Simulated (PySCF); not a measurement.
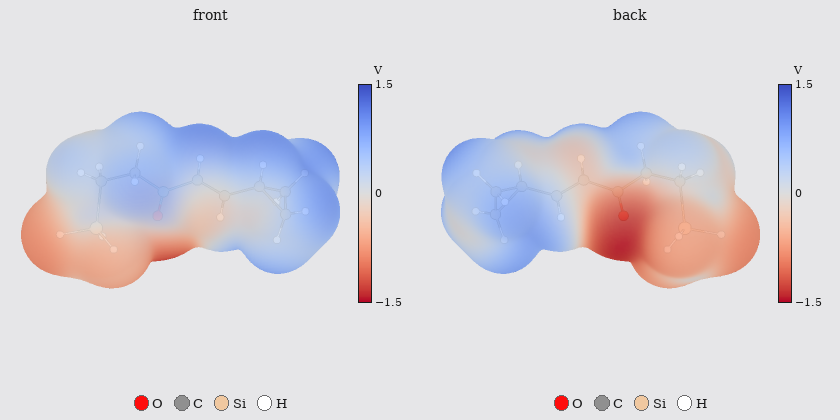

Figure. C8H14OSi. The molecular electrostatic potential painted on the density surface at 0.001 e/bohr³, seen from the front and from behind; red is negative and blue positive.

Geometry: GFN2-xTB.

All numbers below come from PySCF 2.14.0, PBE0/pcSseg-1, SCF density, gas phase, non-relativistic.

Input

```
{"job": {"kind": "nmr", "xc": "PBE0", "basis": "pcSseg-1"}, "charge": 0, "multiplicity": 1}
O      1.102409     0.661068    -0.892811
C      0.921260    -0.241482    -0.095381
C     -0.406456    -0.597218     0.402431
C     -1.496858     0.073656     0.009814
C     -2.854650    -0.186038     0.460582
C     -4.000324     0.042534    -0.500571
C     -3.797615     0.985431     0.630129
C      2.080213    -1.023389     0.461425
C      3.325508    -0.825150    -0.387437
Si     3.581690     0.997742    -0.910859
H     -0.472607    -1.413526     1.107470
H     -1.364565     0.882382    -0.698769
H     -2.955954    -1.004990     1.161853
H     -3.756056     0.375033    -1.497561
H     -4.826695    -0.650008    -0.459441
H     -4.480855     0.954692     1.464343
H     -3.410541     1.969972     0.417619
H      1.804548    -2.077667     0.556958
H      2.251458    -0.639174     1.473116
H      3.242227    -1.441308    -1.283485
H      4.192383    -1.188829     0.162625
H      3.088154     1.930511     0.101506
H      3.168486     1.272853    -2.279703
H      5.053103     1.162671    -0.893525
```

Command:

```sh
OMP_NUM_THREADS=1 python probes_run.py task.json out
```

**Describe the electrostatic potential map.**

The most negative region (about −1.4 V) lies over O1, the most positive (about +0.9 V) over the C and H atoms. O1 is a likely acceptor of a hydrogen bond.

**How polar is the molecule by this calculation?**

Its dipole moment is 5.12 D.

The PBE0/pcSseg-1 NMR shielding run behind this (24 atoms in its input) took 70 s on one thread of Arm Neoverse V2, with a peak memory of 1.2 GiB. The host was shared, so the time is rough.
